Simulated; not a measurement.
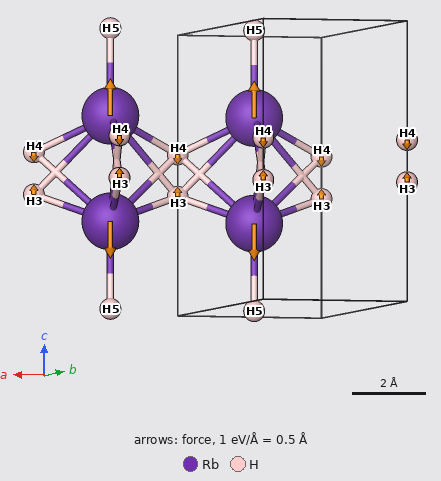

Starting geometry of solid Rb₂H₃ (a generated structure, set up in P-6m2) (coarse preliminary run) with the computed forces as orange arrows. The picture is a ball-and-stick view of the cell of the calculation, repeated 2 × 1 × 1 with one cell outlined, seen from a free direction.

Level of theory: DFT PBE, scalar-relativistic, plane waves, PAW.

The input:
```yaml
crystal:
  lattice:
    - [3.96707199, 0.0, 0.0]
    - [-1.98353599, 3.43558512, 0.0]
    - [0.0, 0.0, 7.77803813]
  atoms:
    - { symbol: Rb, position: [0.66666667, 0.33333333, 0.31165852] }
    - { symbol: Rb, position: [0.66666667, 0.33333333, 0.68834148] }
    - { symbol: H, position: [0.0, 0.0, 0.42461335] }
    - { symbol: H, position: [0.0, 0.0, 0.57538665] }
    - { symbol: H, position: [0.66666667, 0.33333333, 0.0] }
basis:
  ecutwfc: 420
kpoints:
  mp_grid: { grid: [6, 6, 2] }
hamiltonian:
  xc: pbe
scf:
  occupations: { method: gaussian, width: 0.1 }
  lower_state_search: "off"
output:
  forces: true
  stress: true
  eigenvalues: true
relax:
  adjacent_minimum: "off"
  f_tol: 0.04
  max_steps: 70
  cell: { stress_tol: 0.4 }
```

Run as
```bash
dft run input.yaml --threads 1 --pin off --max-ram 2048MiB --backend cpu --events-out ev --progress --plain --runs-dir out
```

> Is this structure relaxed? If not, where do the atoms go?

It isn't relaxed: the largest force vector, on Rb atoms, is 2.10 eV/Å. The atoms end up moving mostly along the starting forces (cosine between the two patterns 1.00). The largest moves relative to the cell, 1.69 Å, are those of Rb1 and Rb2. Rb1 goes along −c. Largest moves by element: Rb 1.69 Å, H 0.63 Å. Cell: a = b 3.967 → 5.136 Å (+29.5 %), c 7.778 → 13.424 Å (+72.6 %). Volume +189.2 %. Among the contacts that change: Rb1–Rb2 2.930 → 8.436 Å, Rb1–H3 2.453 → 4.852 Å, Rb1–H4 3.075 → 5.469 Å, H3–H4 1.173 → 0.755 Å. New near contacts form: H3–H4 (1.17 → 0.75 Å). Near contacts open: Rb1–H3 (2.45 → 4.85 Å), Rb2–H4 (2.45 → 4.85 Å). The space group stays P-6m2 (No. 187). The energy falls by 469 meV per atom in 21 accepted moves (26 points after the start). Largest force component: 2.1 eV/Å at the start, 0.015 eV/Å at the end. Pressure: 7.30 GPa at the start and 0.01 GPa at the end. The line search rejected the trial steps at points 3, 24 of the run, counted from 0. The SCF was repeated 3 times at an unchanged geometry on a basis and grid sized afresh for the cell, which shifted the energy by 37.0 meV per atom at most. The run took 33 s on 1 thread of AMD EPYC 9R45 96-Core Processor (Zen 5), on a shared host, peak memory 0.5 GiB.

Limits of the set-up: the k-point mesh may be coarse for a cell with partly filled bands.
